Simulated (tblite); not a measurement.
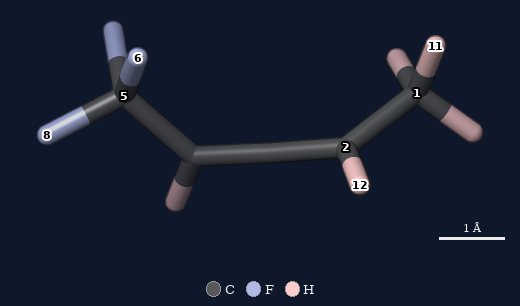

Fig. 1: The structure (stick view, seen at a tilt; atoms are numbered from 1 in the order of the input). Bond lengths as drawn: C–C 1.29 to 1.50 Å, C–F 1.34 to 1.35 Å and C–H 1.08 to 1.09 Å.

## Frequency calculation of C$_{5}$H$_{5}$F$_{3}$

C$_{5}$H$_{5}$F$_{3}$, computed with GFN2-xTB harmonic vibrations, gas phase (tblite 0.8.0).

It belongs to a series of runs on one base structure; here: H replaced by CH3.

**Log**
```
mode    cm-1     km/mol
  1      16.5      0.16
  2      81.6      1.41
  3     134.2      0.24
  4     166.0      0.72
  5     190.5      0.53
  6     303.6      1.25
  7     373.2      6.16
  8     413.0     10.40
  9     474.4     10.83
 10     500.9      6.90
 11     538.5      4.66
 12     617.7     23.95
 13     704.7     15.80
 14     810.7      8.03
 15     852.2     31.56
 16     937.6     39.61
 17    1020.6    250.60
 18    1025.0    117.10
 19    1050.4    258.56
 20    1066.9     24.44
 21    1140.1     38.24
 22    1177.3    178.46
 23    1221.6     46.89
 24    1389.7      2.16
 25    1422.9     57.45
 26    1467.8      7.02
 27    1479.3      2.26
 28    2087.9     86.16
 29    3013.2     16.13
 30    3024.3     16.91
 31    3038.4      2.28
 32    3060.6     21.05
 33    3073.3      0.93
```

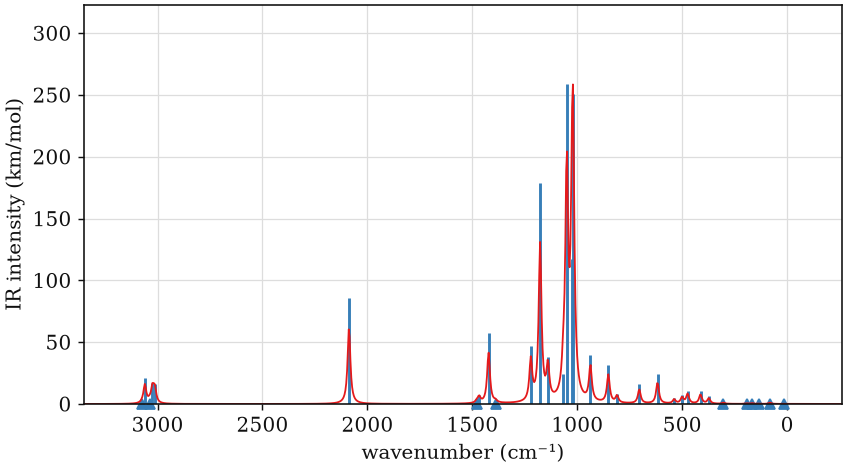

Fig. 2: Harmonic infrared spectrum, unscaled: sticks (degenerate modes added up, dark ones marked on the axis) with a Lorentzian envelope of 16 cm⁻¹ full width, scaled to the tallest stick. 33 modes from 16 to 3073 cm⁻¹, none imaginary. The strongest line is at 1050 cm⁻¹ (259 km/mol).

This output came from the following input.

**Input**
```
{"job": {"kind": "ir", "xc": "GFN2-xTB", "basis": "xTB"}, "charge": 0, "multiplicity": 1}
C     -2.262863     0.115816     0.829048
C     -1.079907     0.912712     0.377677
C     -0.025722     0.406909    -0.174703
C      1.042895    -0.116331    -0.698824
C      2.194120    -0.576026     0.141080
F      2.203849    -0.041766     1.370187
F      2.195542    -1.914917     0.312646
F      3.377538    -0.275919    -0.420984
H     -2.123741    -0.940457     0.617132
H     -3.160472     0.469434     0.324142
H     -2.404110     0.248647     1.900622
H     -1.135392     1.983209     0.527889
H      1.173875    -0.270824    -1.759416
```

The first line tells a small driver script what to run in tblite; the rest is the geometry in Å.

Launched with:
```bash
OMP_NUM_THREADS=1 python <driver script> task.json out
```

**Results in brief**

- outcome: converged
- total energy: −745.4668 eV
- zero-point energy: 54.1440 kcal/mol
- hardware: 1 CPU thread, shared host
- peak memory: 0.17 GiB

Cost: the GFN2-xTB harmonic vibrations run behind this (13 atoms in its input) took 0.32 s (wall time) on one thread of Arm Neoverse V1. The machine was shared, so the time is rough.
